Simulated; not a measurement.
Run report: BH$_{2}$ClO$_{2}$, molecular dynamics (part 1 of 3)

System: BH$_{2}$ClO$_{2}$.
Method: RKS B3LYP/def2-SVP.

It belongs to a series of runs on one base structure; here: dynamics from the start. Figures and captions count atoms from 1; the log counts them from 0 in places.

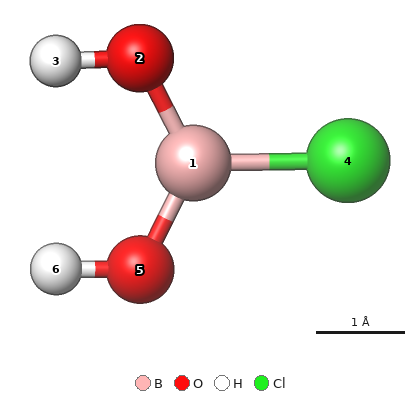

Figure 1. The input geometry (ball-and-stick view, seen on its broad side; atoms are numbered from 1 in the order of the input). Bond lengths as drawn: B–Cl 1.77 Å, B–O 1.36 Å and H–O 0.96 Å.

Input file
```yaml
crystal:
  periodic: [false, false, false]
  atoms:
    - { symbol: B, position_ang: [0.004719, -0.113328, -0.025657] }
    - { symbol: O, position_ang: [-0.002111, -0.075948, 1.331971] }
    - { symbol: H, position_ang: [-0.854519, -0.244082, 1.751527] }
    - { symbol: Cl, position_ang: [1.558452, 0.192132, -0.826615] }
    - { symbol: O, position_ang: [-1.061493, -0.359847, -0.830181] }
    - { symbol: H, position_ang: [-1.895649, -0.527026, -0.375445] }
basis:
  gaussian: { orbitals: def2-SVP }
hamiltonian:
  xc: b3lyp
md:
  timestep: 0.25
  n_steps: 250
  ensemble: nvt_langevin
  temperature: 1500.0
  initial_velocities: maxwell_boltzmann
  seed: 157093
  friction: 0.02
```

Run on 1 thread of AMD EPYC (Zen 3), 32 GiB of memory available, shared host.

Launch command:
```bash
dft run input.yaml --threads 1 --pin off --max-ram 2048MiB --backend cpu --events-out ev --progress --plain --runs-dir out
```

Log
```
Engine: dft, x86_64-unknown-linux-gnu
Functional definition: B3LYP
  parameter a0 = 0.2
  parameter ax = 0.72
  parameter ac = 0.81
  exchange = (1 - a0 - ax)*slater_x + ax*b88_x + a0*exact_x
  correlation = (1 - ac)*vwn_rpa_c + ac*lyp_c
728 factors; integrals over basis functions are off by at most 4.0e-4 eV
mean field evaluation 1: about -17315.8927 eV, gradient 6.2e1 eV
mean field evaluation 2: about -17307.9741 eV, gradient 9.1e1 eV
mean field evaluation 4: about -17322.4127 eV, gradient 1.3e0 eV
mean field evaluation 8: about -17322.4527 eV, gradient 2.8e-2 eV
mean field -17322.45269661 eV, -636.5883950203 hartree, gradient 3.9e-5 eV, S^2 0.000000; 0 other end points of the search recorded, 0 dependent functions left out
the calculation of the forces begins
reference -17322.45287924 eV, -636.5884017318 hartree; 20, 20 occupied and 50, 50 virtual orbitals, 728 factors
md step     0: t =     0.00 fs  T =  1250.0 K  F+E_penalty+E_count = -17322.45269661 eV  E_kin = 0.969450 eV  (24 SCF iters)
these checks for a lower state are left out or cut short: starts, cluster_reference, orbital_swaps, neighbouring_geometries, increment
728 factors; integrals over basis functions are off by at most 4.1e-4 eV
mean field evaluation 16: about -17322.4128 eV, gradient 3.4e-3 eV
mean field -17322.44970314 eV, -636.5882850124 hartree, gradient 9.2e-6 eV, S^2 0.000000; 0 other end points of the search recorded, 0 dependent functions left out
the calculation of the forces begins
reference -17322.44988598 eV, -636.5882917315 hartree; 20, 20 occupied and 50, 50 virtual orbitals, 728 factors
md step     1: t =     0.25 fs  T =  1206.9 K  F+E_penalty+E_count = -17322.44970314 eV  E_kin = 0.936044 eV  (31 SCF iters)
[... from here on the SCF iterations and repeated set-up lines of each step are left out, up to the last step ...]
md step     2: t =     0.50 fs  T =  1203.0 K  F+E_penalty+E_count = -17322.44060869 eV  E_kin = 0.933020 eV  (31 SCF iters)
md step     3: t =     0.75 fs  T =  1110.6 K  F+E_penalty+E_count = -17322.42638752 eV  E_kin = 0.861329 eV  (31 SCF iters)
md step     4: t =     1.00 fs  T =  1032.9 K  F+E_penalty+E_count = -17322.41004333 eV  E_kin = 0.801103 eV  (31 SCF iters)
md step     5: t =     1.25 fs  T =   957.0 K  F+E_penalty+E_count = -17322.39185297 eV  E_kin = 0.742239 eV  (31 SCF iters)
md step     6: t =     1.50 fs  T =   954.8 K  F+E_penalty+E_count = -17322.37144800 eV  E_kin = 0.740522 eV  (32 SCF iters)
md step     7: t =     1.75 fs  T =   903.6 K  F+E_penalty+E_count = -17322.35025258 eV  E_kin = 0.700788 eV  (31 SCF iters)
md step     8: t =     2.00 fs  T =   891.1 K  F+E_penalty+E_count = -17322.32873467 eV  E_kin = 0.691119 eV  (31 SCF iters)
md step     9: t =     2.25 fs  T =   839.1 K  F+E_penalty+E_count = -17322.30725271 eV  E_kin = 0.650738 eV  (32 SCF iters)
md step    10: t =     2.50 fs  T =   913.7 K  F+E_penalty+E_count = -17322.28706273 eV  E_kin = 0.708667 eV  (32 SCF iters)
md step    11: t =     2.75 fs  T =   929.1 K  F+E_penalty+E_count = -17322.27087232 eV  E_kin = 0.720606 eV  (32 SCF iters)
md step    12: t =     3.00 fs  T =   908.6 K  F+E_penalty+E_count = -17322.25911208 eV  E_kin = 0.704661 eV  (32 SCF iters)
md step    13: t =     3.25 fs  T =   834.1 K  F+E_penalty+E_count = -17322.24763805 eV  E_kin = 0.646905 eV  (31 SCF iters)
md step    14: t =     3.50 fs  T =   822.3 K  F+E_penalty+E_count = -17322.23657429 eV  E_kin = 0.637715 eV  (31 SCF iters)
md step    15: t =     3.75 fs  T =   923.4 K  F+E_penalty+E_count = -17322.22495235 eV  E_kin = 0.716115 eV  (26 SCF iters)
md step    16: t =     4.00 fs  T =   860.0 K  F+E_penalty+E_count = -17322.21388380 eV  E_kin = 0.666951 eV  (32 SCF iters)
md step    17: t =     4.25 fs  T =   874.1 K  F+E_penalty+E_count = -17322.20348789 eV  E_kin = 0.677942 eV  (32 SCF iters)
md step    18: t =     4.50 fs  T =   797.6 K  F+E_penalty+E_count = -17322.19271652 eV  E_kin = 0.618576 eV  (31 SCF iters)
md step    19: t =     4.75 fs  T =   801.0 K  F+E_penalty+E_count = -17322.18230338 eV  E_kin = 0.621209 eV  (32 SCF iters)
md step    20: t =     5.00 fs  T =   879.7 K  F+E_penalty+E_count = -17322.17066731 eV  E_kin = 0.682258 eV  (32 SCF iters)
md step    21: t =     5.25 fs  T =   880.6 K  F+E_penalty+E_count = -17322.15753705 eV  E_kin = 0.682975 eV  (32 SCF iters)
md step    22: t =     5.50 fs  T =   901.9 K  F+E_penalty+E_count = -17322.14132575 eV  E_kin = 0.699452 eV  (31 SCF iters)
md step    23: t =     5.75 fs  T =   884.9 K  F+E_penalty+E_count = -17322.12249380 eV  E_kin = 0.686262 eV  (32 SCF iters)
md step    24: t =     6.00 fs  T =   828.0 K  F+E_penalty+E_count = -17322.10172426 eV  E_kin = 0.642145 eV  (32 SCF iters)
md step    25: t =     6.25 fs  T =   883.2 K  F+E_penalty+E_count = -17322.07809562 eV  E_kin = 0.684982 eV  (31 SCF iters)
md step    26: t =     6.50 fs  T =   858.8 K  F+E_penalty+E_count = -17322.05260080 eV  E_kin = 0.666040 eV  (32 SCF iters)
md step    27: t =     6.75 fs  T =   844.7 K  F+E_penalty+E_count = -17322.02630370 eV  E_kin = 0.655118 eV  (32 SCF iters)
md step    28: t =     7.00 fs  T =   814.8 K  F+E_penalty+E_count = -17322.00032503 eV  E_kin = 0.631916 eV  (31 SCF iters)
md step    29: t =     7.25 fs  T =   792.7 K  F+E_penalty+E_count = -17321.97500029 eV  E_kin = 0.614757 eV  (32 SCF iters)
md step    30: t =     7.50 fs  T =   782.6 K  F+E_penalty+E_count = -17321.95043001 eV  E_kin = 0.606985 eV  (31 SCF iters)
md step    31: t =     7.75 fs  T =   695.7 K  F+E_penalty+E_count = -17321.92703327 eV  E_kin = 0.539544 eV  (31 SCF iters)
md step    32: t =     8.00 fs  T =   669.2 K  F+E_penalty+E_count = -17321.90644455 eV  E_kin = 0.519014 eV  (26 SCF iters)
md step    33: t =     8.25 fs  T =   663.8 K  F+E_penalty+E_count = -17321.89207868 eV  E_kin = 0.514801 eV  (31 SCF iters)
md step    34: t =     8.50 fs  T =   666.3 K  F+E_penalty+E_count = -17321.88165150 eV  E_kin = 0.516742 eV  (31 SCF iters)
md step    35: t =     8.75 fs  T =   606.7 K  F+E_penalty+E_count = -17321.87404971 eV  E_kin = 0.470520 eV  (31 SCF iters)
md step    36: t =     9.00 fs  T =   643.7 K  F+E_penalty+E_count = -17321.87208209 eV  E_kin = 0.499240 eV  (31 SCF iters)
md step    37: t =     9.25 fs  T =   763.2 K  F+E_penalty+E_count = -17321.87475048 eV  E_kin = 0.591906 eV  (31 SCF iters)
md step    38: t =     9.50 fs  T =   779.2 K  F+E_penalty+E_count = -17321.87900713 eV  E_kin = 0.604331 eV  (31 SCF iters)
md step    39: t =     9.75 fs  T =   910.9 K  F+E_penalty+E_count = -17321.88342500 eV  E_kin = 0.706467 eV  (32 SCF iters)
md step    40: t =    10.00 fs  T =   959.1 K  F+E_penalty+E_count = -17321.88405128 eV  E_kin = 0.743815 eV  (30 SCF iters)
md step    41: t =    10.25 fs  T =   972.1 K  F+E_penalty+E_count = -17321.87966795 eV  E_kin = 0.753905 eV  (31 SCF iters)
md step    42: t =    10.50 fs  T =  1006.8 K  F+E_penalty+E_count = -17321.87133438 eV  E_kin = 0.780802 eV  (31 SCF iters)
md step    43: t =    10.75 fs  T =  1066.0 K  F+E_penalty+E_count = -17321.85847527 eV  E_kin = 0.826711 eV  (32 SCF iters)
md step    44: t =    11.00 fs  T =  1096.7 K  F+E_penalty+E_count = -17321.84036943 eV  E_kin = 0.850574 eV  (30 SCF iters)
md step    45: t =    11.25 fs  T =  1149.7 K  F+E_penalty+E_count = -17321.82201357 eV  E_kin = 0.891644 eV  (31 SCF iters)
md step    46: t =    11.50 fs  T =  1165.2 K  F+E_penalty+E_count = -17321.80839340 eV  E_kin = 0.903684 eV  (32 SCF iters)
md step    47: t =    11.75 fs  T =  1091.5 K  F+E_penalty+E_count = -17321.80080249 eV  E_kin = 0.846555 eV  (32 SCF iters)
md step    48: t =    12.00 fs  T =  1164.8 K  F+E_penalty+E_count = -17321.79914464 eV  E_kin = 0.903393 eV  (31 SCF iters)
md step    49: t =    12.25 fs  T =  1208.7 K  F+E_penalty+E_count = -17321.80393357 eV  E_kin = 0.937384 eV  (26 SCF iters)
md step    50: t =    12.50 fs  T =  1214.2 K  F+E_penalty+E_count = -17321.81539729 eV  E_kin = 0.941708 eV  (32 SCF iters)
md step    51: t =    12.75 fs  T =  1334.7 K  F+E_penalty+E_count = -17321.83491631 eV  E_kin = 1.035122 eV  (32 SCF iters)
md step    52: t =    13.00 fs  T =  1387.0 K  F+E_penalty+E_count = -17321.86037595 eV  E_kin = 1.075737 eV  (32 SCF iters)
md step    53: t =    13.25 fs  T =  1361.4 K  F+E_penalty+E_count = -17321.88826730 eV  E_kin = 1.055875 eV  (32 SCF iters)
md step    54: t =    13.50 fs  T =  1424.0 K  F+E_penalty+E_count = -17321.91802238 eV  E_kin = 1.104400 eV  (32 SCF iters)
md step    55: t =    13.75 fs  T =  1570.2 K  F+E_penalty+E_count = -17321.94881493 eV  E_kin = 1.217816 eV  (32 SCF iters)
md step    56: t =    14.00 fs  T =  1555.0 K  F+E_penalty+E_count = -17321.97739164 eV  E_kin = 1.205970 eV  (31 SCF iters)
md step    57: t =    14.25 fs  T =  1592.0 K  F+E_penalty+E_count = -17322.00311247 eV  E_kin = 1.234661 eV  (31 SCF iters)
md step    58: t =    14.50 fs  T =  1644.5 K  F+E_penalty+E_count = -17322.02425557 eV  E_kin = 1.275444 eV  (30 SCF iters)
md step    59: t =    14.75 fs  T =  1755.9 K  F+E_penalty+E_count = -17322.03623516 eV  E_kin = 1.361778 eV  (30 SCF iters)
md step    60: t =    15.00 fs  T =  1851.6 K  F+E_penalty+E_count = -17322.03795543 eV  E_kin = 1.436034 eV  (30 SCF iters)
md step    61: t =    15.25 fs  T =  1838.2 K  F+E_penalty+E_count = -17322.03001986 eV  E_kin = 1.425658 eV  (30 SCF iters)
md step    62: t =    15.50 fs  T =  1873.6 K  F+E_penalty+E_count = -17322.01275717 eV  E_kin = 1.453057 eV  (30 SCF iters)
md step    63: t =    15.75 fs  T =  1738.9 K  F+E_penalty+E_count = -17321.98657832 eV  E_kin = 1.348589 eV  (30 SCF iters)
md step    64: t =    16.00 fs  T =  1711.3 K  F+E_penalty+E_count = -17321.95644184 eV  E_kin = 1.327213 eV  (32 SCF iters)
md step    65: t =    16.25 fs  T =  1663.8 K  F+E_penalty+E_count = -17321.92998933 eV  E_kin = 1.290412 eV  (31 SCF iters)
md step    66: t =    16.50 fs  T =  1572.5 K  F+E_penalty+E_count = -17321.90868356 eV  E_kin = 1.219574 eV  (26 SCF iters)
md step    67: t =    16.75 fs  T =  1614.9 K  F+E_penalty+E_count = -17321.89102876 eV  E_kin = 1.252461 eV  (32 SCF iters)
md step    68: t =    17.00 fs  T =  1486.9 K  F+E_penalty+E_count = -17321.87709491 eV  E_kin = 1.153145 eV  (30 SCF iters)
md step    69: t =    17.25 fs  T =  1494.4 K  F+E_penalty+E_count = -17321.86618902 eV  E_kin = 1.158995 eV  (31 SCF iters)
md step    70: t =    17.50 fs  T =  1550.7 K  F+E_penalty+E_count = -17321.86134602 eV  E_kin = 1.202633 eV  (32 SCF iters)
md step    71: t =    17.75 fs  T =  1442.1 K  F+E_penalty+E_count = -17321.86208483 eV  E_kin = 1.118422 eV  (31 SCF iters)
md step    72: t =    18.00 fs  T =  1481.0 K  F+E_penalty+E_count = -17321.86523644 eV  E_kin = 1.148639 eV  (32 SCF iters)
md step    73: t =    18.25 fs  T =  1556.4 K  F+E_penalty+E_count = -17321.86552755 eV  E_kin = 1.207063 eV  (31 SCF iters)
md step    74: t =    18.50 fs  T =  1504.1 K  F+E_penalty+E_count = -17321.85571071 eV  E_kin = 1.166490 eV  (32 SCF iters)
md step    75: t =    18.75 fs  T =  1598.3 K  F+E_penalty+E_count = -17321.83527623 eV  E_kin = 1.239543 eV  (31 SCF iters)
md step    76: t =    19.00 fs  T =  1556.8 K  F+E_penalty+E_count = -17321.80682405 eV  E_kin = 1.207388 eV  (31 SCF iters)
md step    77: t =    19.25 fs  T =  1373.6 K  F+E_penalty+E_count = -17321.77180884 eV  E_kin = 1.065335 eV  (31 SCF iters)
md step    78: t =    19.50 fs  T =  1222.6 K  F+E_penalty+E_count = -17321.73109318 eV  E_kin = 0.948218 eV  (31 SCF iters)
md step    79: t =    19.75 fs  T =  1126.9 K  F+E_penalty+E_count = -17321.68913017 eV  E_kin = 0.873943 eV  (31 SCF iters)
md step    80: t =    20.00 fs  T =  1173.7 K  F+E_penalty+E_count = -17321.64827477 eV  E_kin = 0.910252 eV  (31 SCF iters)
md step    81: t =    20.25 fs  T =  1118.3 K  F+E_penalty+E_count = -17321.60900380 eV  E_kin = 0.867333 eV  (32 SCF iters)
md step    82: t =    20.50 fs  T =   977.2 K  F+E_penalty+E_count = -17321.57162615 eV  E_kin = 0.757864 eV  (31 SCF iters)
md step    83: t =    20.75 fs  T =  1016.6 K  F+E_penalty+E_count = -17321.53834401 eV  E_kin = 0.788471 eV  (26 SCF iters)
md step    84: t =    21.00 fs  T =  1002.5 K  F+E_penalty+E_count = -17321.51278395 eV  E_kin = 0.777461 eV  (31 SCF iters)
md step    85: t =    21.25 fs  T =   970.2 K  F+E_penalty+E_count = -17321.49292690 eV  E_kin = 0.752416 eV  (32 SCF iters)
md step    86: t =    21.50 fs  T =  1017.7 K  F+E_penalty+E_count = -17321.47937435 eV  E_kin = 0.789324 eV  (31 SCF iters)
md step    87: t =    21.75 fs  T =  1009.7 K  F+E_penalty+E_count = -17321.47519928 eV  E_kin = 0.783121 eV  (32 SCF iters)
md step    88: t =    22.00 fs  T =   961.5 K  F+E_penalty+E_count = -17321.48485010 eV  E_kin = 0.745668 eV  (31 SCF iters)
md step    89: t =    22.25 fs  T =   974.9 K  F+E_penalty+E_count = -17321.50651287 eV  E_kin = 0.756077 eV  (31 SCF iters)
md step    90: t =    22.50 fs  T =  1039.6 K  F+E_penalty+E_count = -17321.53374652 eV  E_kin = 0.806279 eV  (31 SCF iters)
md step    91: t =    22.75 fs  T =  1071.7 K  F+E_penalty+E_count = -17321.56480738 eV  E_kin = 0.831194 eV  (31 SCF iters)
md step    92: t =    23.00 fs  T =  1042.6 K  F+E_penalty+E_count = -17321.59561616 eV  E_kin = 0.808600 eV  (31 SCF iters)
md step    93: t =    23.25 fs  T =   982.3 K  F+E_penalty+E_count = -17321.61815333 eV  E_kin = 0.761869 eV  (31 SCF iters)
md step    94: t =    23.50 fs  T =   922.7 K  F+E_penalty+E_count = -17321.63117314 eV  E_kin = 0.715631 eV  (31 SCF iters)
md step    95: t =    23.75 fs  T =   881.1 K  F+E_penalty+E_count = -17321.63666438 eV  E_kin = 0.683375 eV  (31 SCF iters)
md step    96: t =    24.00 fs  T =   865.1 K  F+E_penalty+E_count = -17321.63485067 eV  E_kin = 0.670906 eV  (31 SCF iters)
md step    97: t =    24.25 fs  T =   888.2 K  F+E_penalty+E_count = -17321.62697430 eV  E_kin = 0.688891 eV  (31 SCF iters)
md step    98: t =    24.50 fs  T =   939.1 K  F+E_penalty+E_count = -17321.61329279 eV  E_kin = 0.728328 eV  (31 SCF iters)
md step    99: t =    24.75 fs  T =   904.9 K  F+E_penalty+E_count = -17321.59709111 eV  E_kin = 0.701788 eV  (31 SCF iters)
md step   100: t =    25.00 fs  T =   818.2 K  F+E_penalty+E_count = -17321.58260592 eV  E_kin = 0.634583 eV  (26 SCF iters)
md step   101: t =    25.25 fs  T =   842.5 K  F+E_penalty+E_count = -17321.57552130 eV  E_kin = 0.653442 eV  (32 SCF iters)
md step   102: t =    25.50 fs  T =   973.2 K  F+E_penalty+E_count = -17321.58171940 eV  E_kin = 0.754809 eV  (31 SCF iters)
md step   103: t =    25.75 fs  T =   965.1 K  F+E_penalty+E_count = -17321.59950451 eV  E_kin = 0.748492 eV  (31 SCF iters)
md step   104: t =    26.00 fs  T =   939.0 K  F+E_penalty+E_count = -17321.62397984 eV  E_kin = 0.728222 eV  (31 SCF iters)
md step   105: t =    26.25 fs  T =   871.7 K  F+E_penalty+E_count = -17321.65152164 eV  E_kin = 0.676079 eV  (31 SCF iters)
md step   106: t =    26.50 fs  T =   819.6 K  F+E_penalty+E_count = -17321.67719088 eV  E_kin = 0.635647 eV  (31 SCF iters)
md step   107: t =    26.75 fs  T =   930.8 K  F+E_penalty+E_count = -17321.70158878 eV  E_kin = 0.721881 eV  (31 SCF iters)
md step   108: t =    27.00 fs  T =   890.1 K  F+E_penalty+E_count = -17321.72313555 eV  E_kin = 0.690325 eV  (31 SCF iters)
md step   109: t =    27.25 fs  T =   879.3 K  F+E_penalty+E_count = -17321.73933301 eV  E_kin = 0.681950 eV  (31 SCF iters)
md step   110: t =    27.50 fs  T =   886.4 K  F+E_penalty+E_count = -17321.75236828 eV  E_kin = 0.687451 eV  (31 SCF iters)
md step   111: t =    27.75 fs  T =   874.1 K  F+E_penalty+E_count = -17321.76453684 eV  E_kin = 0.677884 eV  (32 SCF iters)
md step   112: t =    28.00 fs  T =   837.3 K  F+E_penalty+E_count = -17321.77384481 eV  E_kin = 0.649358 eV  (31 SCF iters)
md step   113: t =    28.25 fs  T =   878.2 K  F+E_penalty+E_count = -17321.77840554 eV  E_kin = 0.681058 eV  (32 SCF iters)
md step   114: t =    28.50 fs  T =   864.3 K  F+E_penalty+E_count = -17321.78088548 eV  E_kin = 0.670290 eV  (32 SCF iters)
md step   115: t =    28.75 fs  T =   919.7 K  F+E_penalty+E_count = -17321.78131561 eV  E_kin = 0.713278 eV  (31 SCF iters)
md step   116: t =    29.00 fs  T =   894.1 K  F+E_penalty+E_count = -17321.77979403 eV  E_kin = 0.693434 eV  (32 SCF iters)
md step   117: t =    29.25 fs  T =   846.2 K  F+E_penalty+E_count = -17321.77927012 eV  E_kin = 0.656285 eV  (26 SCF iters)
md step   118: t =    29.50 fs  T =   925.8 K  F+E_penalty+E_count = -17321.78554152 eV  E_kin = 0.718009 eV  (32 SCF iters)
md step   119: t =    29.75 fs  T =   908.5 K  F+E_penalty+E_count = -17321.79907994 eV  E_kin = 0.704614 eV  (24 SCF iters)
md step   120: t =    30.00 fs  T =   974.0 K  F+E_penalty+E_count = -17321.81750263 eV  E_kin = 0.755406 eV  (24 SCF iters)
md step   121: t =    30.25 fs  T =   999.5 K  F+E_penalty+E_count = -17321.84073824 eV  E_kin = 0.775144 eV  (31 SCF iters)
md step   122: t =    30.50 fs  T =  1018.1 K  F+E_penalty+E_count = -17321.87084525 eV  E_kin = 0.789562 eV  (31 SCF iters)
md step   123: t =    30.75 fs  T =  1054.6 K  F+E_penalty+E_count = -17321.90645164 eV  E_kin = 0.817906 eV  (32 SCF iters)
md step   124: t =    31.00 fs  T =  1120.6 K  F+E_penalty+E_count = -17321.94611753 eV  E_kin = 0.869097 eV  (31 SCF iters)
md step   125: t =    31.25 fs  T =  1229.4 K  F+E_penalty+E_count = -17321.98920843 eV  E_kin = 0.953485 eV  (31 SCF iters)
md step   126: t =    31.50 fs  T =  1349.2 K  F+E_penalty+E_count = -17322.03198058 eV  E_kin = 1.046392 eV  (31 SCF iters)
md step   127: t =    31.75 fs  T =  1344.9 K  F+E_penalty+E_count = -17322.07062720 eV  E_kin = 1.043052 eV  (32 SCF iters)
md step   128: t =    32.00 fs  T =  1344.6 K  F+E_penalty+E_count = -17322.10091384 eV  E_kin = 1.042827 eV  (31 SCF iters)
md step   129: t =    32.25 fs  T =  1412.3 K  F+E_penalty+E_count = -17322.12019192 eV  E_kin = 1.095347 eV  (32 SCF iters)
md step   130: t =    32.50 fs  T =  1415.4 K  F+E_penalty+E_count = -17322.12820084 eV  E_kin = 1.097738 eV  (31 SCF iters)
md step   131: t =    32.75 fs  T =  1393.1 K  F+E_penalty+E_count = -17322.12644584 eV  E_kin = 1.080402 eV  (31 SCF iters)
md step   132: t =    33.00 fs  T =  1389.2 K  F+E_penalty+E_count = -17322.11471281 eV  E_kin = 1.077394 eV  (31 SCF iters)
md step   133: t =    33.25 fs  T =  1496.5 K  F+E_penalty+E_count = -17322.09884387 eV  E_kin = 1.160588 eV  (31 SCF iters)
```

Cost: the B3LYP/def2-SVP dynamics run behind this (6 atoms in its input) took 11 min on one thread of AMD EPYC 7R43 (Zen 3). The machine was shared with other jobs. The program was a development build.
